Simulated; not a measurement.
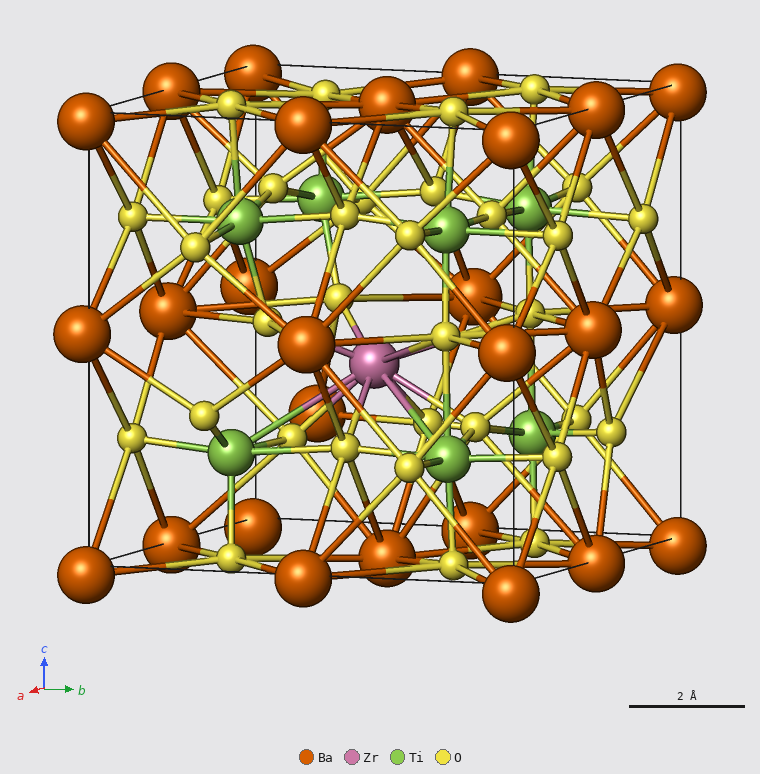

**Figure 1.** The structure (ball-and-stick view of the cell of the calculation, seen slightly off an axis).

## Single-point calculation, with input and output: Ba8ZrTi7O24

- system: Ba8ZrTi7O24 (defect cell, 40 atoms in the cell)
- method: DFT, r2SCAN, PAW, plane waves

**The program's output**
```
Pseudopotentials: kind: paw
Functional definition: r2SCAN
  parameter k0 = 0.174
  parameter k1 = 0.065
  parameter a1 = 4.9479
  exchange = r2scan_x(k0 = k0, k1 = k1, a1 = a1)
  correlation = r2scan_c
Crystal: 40 atoms, lattice volume = 500.646 Å³
Basis set: ecut = 500 eV, 12797 PW (Γ), exchange–correlation on 240×240×240 points (64 copies of the dense FFT grid, shifted against one another)
Bands: 200, of which v1, the nominal top of the filled ones, is band 160 counted from 1 (159 counted from 0)
Symmetry: 1 space group operations
k-points: 1
Non-local potential: Ba, projectors of the file, l = 0: 3, l = 1: 2, l = 2: 2, l = 3: 2
Non-local potential: Zr, projectors of the file, l = 0: 3, l = 1: 2, l = 2: 2, l = 3: 2
Non-local potential: Ti, projectors of the file, l = 0: 3, l = 1: 2, l = 2: 3, l = 3: 1
Non-local potential: O, projectors of the file, l = 0: 2, l = 1: 2, l = 2: 1
PAW form: soft (Blöchl's): semilocal exchange-correlation on the pseudo side does not see the compensation charge
PAW frozen core: Ba, regenerated for the run's functional (the file was generated under x = pbe(κ = 0.804, μ = 0.2195149727645171), c = pbe(β = 0.06672455060314922))
PAW frozen core: Zr, regenerated for the run's functional (the file was generated under x = pbe(κ = 0.804, μ = 0.2195149727645171), c = pbe(β = 0.06672455060314922))
PAW frozen core: Ti, regenerated for the run's functional (the file was generated under x = pbe(κ = 0.804, μ = 0.2195149727645171), c = pbe(β = 0.06672455060314922))
PAW frozen core: O, regenerated for the run's functional (the file was generated under x = pbe(κ = 0.804, μ = 0.2195149727645171), c = pbe(β = 0.06672455060314922))
PAW one-centre angular grid: Ba, 302 points (default); XC on 160 Gauss nodes
PAW one-centre angular grid: Zr, 590 points (default); XC on 160 Gauss nodes
PAW one-centre angular grid: Ti, 590 points (default); XC on 160 Gauss nodes
PAW one-centre angular grid: O, 302 points (default); XC on 160 Gauss nodes
Initial density: superposition of atomic densities (neutral atoms: chi_scale 0, normalization atom), corrected by the library's trained network
Initial wavefunctions: pseudopotential atomic-orbital guess
Functional: x = r2scan, c = r2scan; τ floored in thin density (d = 2e-4 eV/Å³)
SCF iter   1: F=—  HF=-83152.918883 eV  |F-HF|=—  |Δ(HF+E_count)|=         —  Δρ=1.96e-2  dr2=2.35e0  dr2_τ=2.26e0  ethr=1.77e-3  ⟨swp⟩=6.0  Hψ=842  notcnv=0  defer=10
preconditioner: auto → Resta (q_TF=auto, 2.532 Å⁻¹)  ε∞=4.7  [insulator: Δε(μ)=3.622 eV  Ē_g=13.903 eV  σ=0.010 eV  W_gap=1.00  n_scr=146 (ndim 8)  ℏωp=26.9 eV  f_vac=0.002  D(μ)=0.00/eV (n_scr^D=0)  ε∞_Penn≈4.7]
SCF iter   2: F=—  HF=-83154.077912 eV  |F-HF|=—  |Δ(HF+E_count)|=    1.16e0  Δρ=9.48e-3  dr2=2.75e-1  dr2_τ=1.17e-1  ethr=7.36e-4  ⟨swp⟩=3.0  Hψ=390  notcnv=0  defer=36
SCF iter   3: F=—  HF=-83154.047126 eV  |F-HF|=—  |Δ(HF+E_count)|=   3.08e-2  Δρ=3.66e-3  dr2=4.76e-2  dr2_τ=3.68e-3  ethr=8.60e-5  ⟨swp⟩=2.0  Hψ=272  notcnv=0  defer=36
SCF iter   4: F=—  HF=-83154.042820 eV  |F-HF|=—  |Δ(HF+E_count)|=   4.31e-3  Δρ=1.68e-3  dr2=1.17e-2  dr2_τ=1.62e-3  ethr=1.49e-5  ⟨swp⟩=3.0  Hψ=300  notcnv=0  defer=36
SCF iter   5: F=—  HF=-83154.041132 eV  |F-HF|=—  |Δ(HF+E_count)|=   1.69e-3  Δρ=5.37e-4  dr2=1.24e-3  dr2_τ=1.45e-4  ethr=3.65e-6  ⟨swp⟩=2.0  Hψ=272  notcnv=0  defer=36
SCF iter   6: F=—  HF=-83154.041070 eV  |F-HF|=—  |Δ(HF+E_count)|=   6.17e-5  Δρ=1.62e-4  dr2=1.22e-4  dr2_τ=1.78e-5  ethr=3.86e-7  ⟨swp⟩=2.0  Hψ=288  notcnv=0  defer=36
SCF iter   7: F=—  HF=-83154.041079 eV  |F-HF|=—  |Δ(HF+E_count)|=   9.04e-6  Δρ=8.25e-5  dr2=3.46e-5  dr2_τ=3.26e-6  ethr=3.82e-8  ⟨swp⟩=2.0  Hψ=274  notcnv=0  defer=36
SCF iter   8: F=—  HF=-83154.040671 eV  |F-HF|=—  |Δ(HF+E_count)|=   4.08e-4  Δρ=2.29e-5  dr2=2.34e-6  dr2_τ=3.49e-7  ethr=1.08e-8  ⟨swp⟩=2.0  Hψ=320  notcnv=0  defer=36
SCF iter   9: F=—  HF=-83154.040672 eV  |F-HF|=—  |Δ(HF+E_count)|=   6.83e-7  Δρ=9.66e-6  dr2=5.04e-7  dr2_τ=4.78e-8  ethr=7.33e-10  ⟨swp⟩=2.0  Hψ=322  notcnv=0  defer=36
SCF iter  10: F=—  HF=-83154.040672 eV  |F-HF|=—  |Δ(HF+E_count)|=   1.81e-8  Δρ=5.12e-6  dr2=1.39e-7  dr2_τ=1.66e-8  ethr=1.57e-10  ⟨swp⟩=2.0  Hψ=315  notcnv=0  defer=36
SCF iter  11: F=-83154.040671 eV  HF=-83154.040671 eV  |F-HF|=1.21e-9  |Δ(HF+E_count)|=   1.59e-8  Δρ=1.08e-6  dr2=6.53e-9  dr2_τ=8.39e-10  ethr=3.13e-11  ⟨swp⟩=11.0  Hψ=981  notcnv=0
SCF 1 converged in 11 iterations: F = -83154.040671 eV  dr2 = 6.53e-9
  greatest PAW one-centre occupation: 1.001 electrons in one spin orbital (limit 2), on the Ti atom at site 12 (counted from 0), in its partial waves of l = 1
```

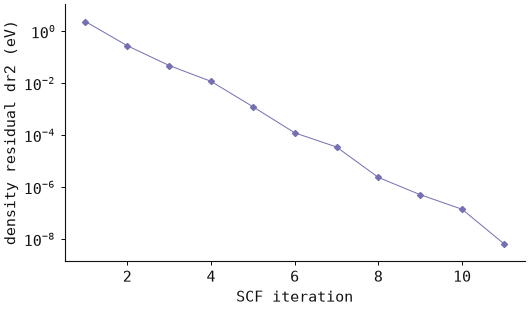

**Figure 2.** Convergence of the self-consistent field: density residual dr2 against the SCF iteration. The residual falls at every step.

```
NSCF: frozen V_eff on 1 k-points
SCF converged after 11 iterations
Free energy (F): -83154.040671 eV
Harris-Foulkes:  -83154.040671 eV  (|F-HF|=1.21e-9)
Internal energy: -83154.040671 eV  (E = F + TS)
E sigma→0 (E₀):  -83154.040671 eV
Fermi energy:    12.243054 eV
--- Per-component energies (eV) ---
  E_band       = -1115.338224
  E_kinetic    = 7926.439048
  E_local      = -16995.903115  (includes V_loc(G=0)·N_el)
  E_nonlocal   = 1682.021617
  E_hartree    = 6699.654269
  E_xc         = -3882.684334
  E_vxc        = -4937.189645  (∫ρ·V_xc dr)
  E_paw        = -56208.685440  (= ΣΔE_a)
  E_vpaw       = -2487.947868  (= ΣTr[D̂ρ^β])
  E_aug_tail   = 0.025192  (compensation charges beyond the density's cutoff)
  E_vtau       = 297.908963  (kinetic-family band-sum trace: ∫τ·v_τ [+ j·A + Jᵃ·Aᵃ] dr)
  E_ewald      = -22372.765712
  E_core_change = -2.142196  (= ΣΔE_core)
  E_smearing   = -0.000000  (= −TS)
  E_closure    = -0.000000  (closes the sum)
  Σ components = -83154.040671   (vs F -83154.040671, Δ=0.00e0)
--- Forces (eV/Å), atoms counted from 1 ---
  atom   1  Ba     0.05331570     0.07852930     0.12628533
  atom   2  Ba     0.06948185     0.06064577    -0.06278030
  atom   3  Ba     0.02259434    -0.03434512     0.14072671
  atom   4  Ba     0.10119416    -0.02361874    -0.05767697
  atom   5  Ba     0.02880094     0.04271866     0.07141862
  atom   6  Ba    -0.02817430     0.09064480    -0.03395826
  atom   7  Ba     0.04180175    -0.01709470     0.04964542
  atom   8  Ba    -0.09808710    -0.05635688     0.02120678
  atom   9  Zr    -0.03007872     0.07745314     0.18530576
  atom  10  Ti     0.07412751     0.06815297     0.04212922
  atom  11  Ti     0.08151203     0.03795885     0.04702607
  atom  12  Ti     0.03844236    -0.04187970    -0.03308800
  atom  13  Ti     0.02545590     0.03948791     0.05763126
  atom  14  Ti    -0.07374777     0.06154106    -0.03235548
  atom  15  Ti    -0.01353217     0.00044517     0.00172867
  atom  16  Ti     0.00305875    -0.02230959    -0.00671345
  atom  17  O      0.01700230    -0.02837313    -0.19521506
  atom  18  O     -0.05921053    -0.04063140     0.05039674
  atom  19  O     -0.03713499    -0.00712476    -0.00200596
  atom  20  O      0.05585337    -0.02686921     0.04616964
  atom  21  O     -0.03274648    -0.02119269     0.02546364
  atom  22  O      0.05972711    -0.05720153     0.05906735
  atom  23  O     -0.01062519    -0.03022072     0.02281461
  atom  24  O     -0.07879246    -0.06028041     0.03243695
  atom  25  O     -0.21264862    -0.03607104    -0.15921466
  atom  26  O     -0.00383169    -0.02220261     0.03838020
  atom  27  O      0.00507456    -0.00509960    -0.02138165
  atom  28  O     -0.02151200    -0.02999782    -0.02604021
  atom  29  O      0.15499178    -0.08907965    -0.01488175
  atom  30  O      0.07838411     0.00594816    -0.06970621
  atom  31  O      0.07942967     0.01619672    -0.06883540
  atom  32  O     -0.00321085    -0.05230747    -0.06419048
  atom  33  O     -0.13555950    -0.20630845    -0.04130568
  atom  34  O     -0.01288886     0.00352906     0.03266589
  atom  35  O     -0.09502843     0.15700208    -0.01550145
  atom  36  O      0.01045655     0.08147266    -0.03744066
  atom  37  O      0.03932788     0.00846609    -0.02722358
  atom  38  O     -0.03109444    -0.00592077     0.00935167
  atom  39  O     -0.01902421     0.06012916    -0.02809091
  atom  40  O     -0.04305749     0.02407511    -0.06257961
  max |Σ_I F_I| component: 3.35e-4 eV/Å
--- Band table (eV) ---
  k-point 0: bands = ["-47.9434", "-47.9110", "-47.6856", "-47.6221", "-47.3184", "-47.2650", "-47.2601", "-38.9076", "-23.2207", "-23.2006", "-23.1782", "-23.1701", "-23.1574", "-23.1430", "-22.9617", "-22.9398", "-22.9140", "-22.9030", "-22.8892", "-22.8461", "-22.7061", "-22.6675", "-22.6561", "-22.5854", "-22.5802", "-22.5546", "-22.5530", "-22.5449", "-22.5293", "-16.5608", "-16.3581", "-16.3166", "-14.9526", "-14.7652", "-14.7351", "-14.5827", "-14.4365", "-14.4186", "-14.3473", "-14.0225",
      "-7.6553", "-7.4986", "-7.4529", "-7.3006", "-7.2457", "-7.1704", "-6.9625", "-6.8799", "-6.7876", "-6.7703", "-6.7521", "-6.7112", "-6.6882", "-6.6288", "-6.6176", "-6.5709", "-6.5182", "-6.4862", "-6.4411", "-6.3895", "-6.3469", "-6.3141", "-6.2464", "-6.0740", "-0.3620", "-0.1910", "-0.1399", "0.0609", "0.1215", "0.2167", "0.2660", "0.3080", "0.3512", "0.4153", "0.4386", "0.4989", "0.5523", "0.5968", "0.6393", "0.7140",
      "0.7720", "0.8195", "0.8278", "0.8991", "0.9252", "1.2483", "1.3155", "1.4142", "6.1917", "6.3678", "6.4205", "6.4557", "6.5911", "6.6304", "6.7323", "6.7646", "6.8609", "6.9099", "6.9510", "6.9996", "7.0209", "7.1199", "7.1689", "7.2715", "7.3361", "7.4526", "7.5312", "7.5382", "7.6422", "7.6716", "7.7005", "7.7655", "7.8192", "7.8603", "7.9363", "7.9678", "8.0064", "8.0409", "8.1005", "8.1529",
      "8.1824", "8.2818", "8.2974", "8.3371", "8.4817", "8.5481", "8.5953", "8.6318", "8.7355", "8.8067", "8.8728", "9.0020", "9.0563", "9.1372", "9.1575", "9.1926", "9.2879", "9.3303", "9.3584", "9.4059", "9.4593", "9.4922", "9.5933", "9.6154", "9.6767", "9.7166", "9.7594", "9.8188", "9.8831", "9.9301", "10.0345", "10.0812", "10.1201", "10.1434", "10.2223", "10.2897", "10.3532", "10.4341", "10.4932", "10.6473",
      "13.8391", "13.8724", "13.9475", "14.2218", "14.4909", "14.5424", "14.5991", "14.6377", "14.6988", "14.7492", "14.7836", "14.8725", "14.9003", "15.1085", "15.1922", "15.2638", "15.2823", "15.4056", "15.4335", "15.5585", "15.7104", "15.8015", "15.9890", "16.1437", "16.2172", "16.3990", "16.5562", "16.6778", "16.7833", "16.8530", "16.9466", "16.9887", "17.1456", "17.3013", "17.4375", "17.5625", "17.6880", "17.7919", "17.9994", "18.1627"]
--- Löwdin populations: 40 sites ---
  site symbol       q [e]
     0     Ba      8.1994
     1     Ba      8.1982
     2     Ba      8.1993
     3     Ba      8.2016
     4     Ba      8.1995
     5     Ba      8.2049
     6     Ba      8.2013
     7     Ba      8.1419
     8     Zr     10.5050
     9     Ti     10.7413
    10     Ti     10.7642
    11     Ti     10.7424
    12     Ti     10.7737
    13     Ti     10.7178
    14     Ti     10.7244
    15     Ti     10.7367
    16      O      7.0039
    17      O      6.8363
    18      O      6.9633
    19      O      6.8605
    20      O      6.9107
    21      O      6.7877
    22      O      6.8979
    23      O      6.8979
    24      O      6.9745
    25      O      6.9633
    26      O      6.9375
    27      O      6.9971
    28      O      6.8347
    29      O      6.8608
    30      O      6.7863
    31      O      6.8938
    32      O      7.0060
    33      O      6.9727
    34      O      6.8909
    35      O      6.8441
    36      O      6.9162
    37      O      6.9810
    38      O      6.8542
    39      O      6.8699
  spilling = 0.009398 (of n_electrons = 320.000000)
```

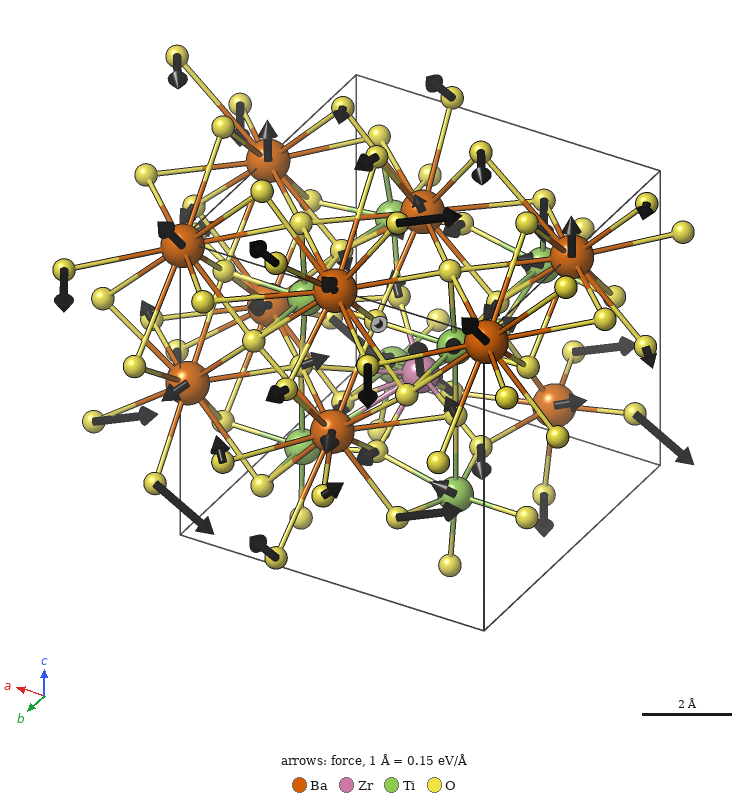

**Figure 3.** Forces on the atoms as black arrows (ball-and-stick view of the cell of the calculation, seen at an oblique angle; bonded neighbours outside the cell are drawn too); the smallest are left out. The largest act on O25 (0.27 eV/Å); O33 (0.25 eV/Å); Zr9 (0.20 eV/Å); O17 (0.20 eV/Å), among others. Atoms are counted from 1 in the order of the input and aren't labelled in the picture. 

This output came from the following input.

**Input file**
```yaml
crystal:
  lattice:
    - [7.940420, 0.000000, 0.000000]
    - [0.000000, 7.940420, 0.000000]
    - [0.000000, 0.000000, 7.940420]
  atoms:
    - { symbol: Ba, position: [0.996674, 0.991823, 0.978139] }
    - { symbol: Ba, position: [0.987140, 0.978959, 0.507738] }
    - { symbol: Ba, position: [0.998260, 0.503757, 0.991782] }
    - { symbol: Ba, position: [0.991256, 0.508588, 0.506887] }
    - { symbol: Ba, position: [0.492975, 0.994797, 0.991718] }
    - { symbol: Ba, position: [0.504112, 0.991459, 0.507785] }
    - { symbol: Ba, position: [0.490530, 0.501543, 0.982460] }
    - { symbol: Ba, position: [0.215231, 0.229214, 0.261552] }
    - { symbol: Zr, position: [0.510286, 0.479071, 0.413387] }
    - { symbol: Ti, position: [0.242687, 0.248747, 0.740475] }
    - { symbol: Ti, position: [0.240904, 0.745553, 0.241565] }
    - { symbol: Ti, position: [0.247108, 0.738491, 0.737828] }
    - { symbol: Ti, position: [0.744896, 0.234976, 0.231254] }
    - { symbol: Ti, position: [0.733175, 0.250421, 0.741304] }
    - { symbol: Ti, position: [0.745599, 0.744489, 0.238693] }
    - { symbol: Ti, position: [0.739122, 0.738250, 0.743323] }
    - { symbol: O, position: [0.233866, 0.255717, 0.967150] }
    - { symbol: O, position: [0.339355, 0.328505, 0.532709] }
    - { symbol: O, position: [0.253681, 0.755593, 0.002207] }
    - { symbol: O, position: [0.243206, 0.741012, 0.506801] }
    - { symbol: O, position: [0.780805, 0.248473, 0.002500] }
    - { symbol: O, position: [0.686723, 0.297512, 0.516523] }
    - { symbol: O, position: [0.742956, 0.756800, 0.004964] }
    - { symbol: O, position: [0.751728, 0.741643, 0.509538] }
    - { symbol: O, position: [0.939229, 0.247437, 0.333460] }
    - { symbol: O, position: [0.004127, 0.251914, 0.712074] }
    - { symbol: O, position: [0.000659, 0.754740, 0.246835] }
    - { symbol: O, position: [0.996947, 0.754772, 0.758838] }
    - { symbol: O, position: [0.517077, 0.288558, 0.241592] }
    - { symbol: O, position: [0.510949, 0.241116, 0.789690] }
    - { symbol: O, position: [0.516093, 0.719353, 0.283832] }
    - { symbol: O, position: [0.500296, 0.752153, 0.750178] }
    - { symbol: O, position: [0.308585, 0.957951, 0.260429] }
    - { symbol: O, position: [0.248740, 0.009421, 0.726514] }
    - { symbol: O, position: [0.288916, 0.518950, 0.260282] }
    - { symbol: O, position: [0.236296, 0.513849, 0.765332] }
    - { symbol: O, position: [0.732226, 0.996585, 0.252333] }
    - { symbol: O, position: [0.753433, 0.006987, 0.743098] }
    - { symbol: O, position: [0.750545, 0.506010, 0.254078] }
    - { symbol: O, position: [0.754473, 0.506615, 0.767880] }
  symmetry: { detect: false }
kpoints:
  mp_grid: { grid: [1, 1, 1], shift: [0.25, 0.25, 0.25] }
hamiltonian:
  xc: r2scan
scf:
  occupations: { method: fermi_dirac, width: 0.01 }
output:
  forces: true
  eigenvalues: true
  populations: true
  eigenstates: { kpoints: [[0.25, 0.25, 0.25]], e_range: [-6.0, 6.0], localisation: true }
```

Launch command:
```bash
dft run in.yaml --threads 8 --pin off --max-ram 13300MiB --runs-dir r --events-out ev --progress --plain
```

**Key numbers**

```csv
quantity,value
outcome,converged
electrons treated,320
free energy,−83154.0407 eV
Fermi energy,12.243 eV
largest force (length of the vector),0.268 eV/Å
hardware,"8 threads of Arm Neoverse-V1, 14 GiB of memory available, shared host"
wall time,18 s (CPU time 2.2 min)
peak memory,1.8 GiB
```

**Remarks**

The k-point mesh is coarse for a cell of this size, so the results may not be converged.
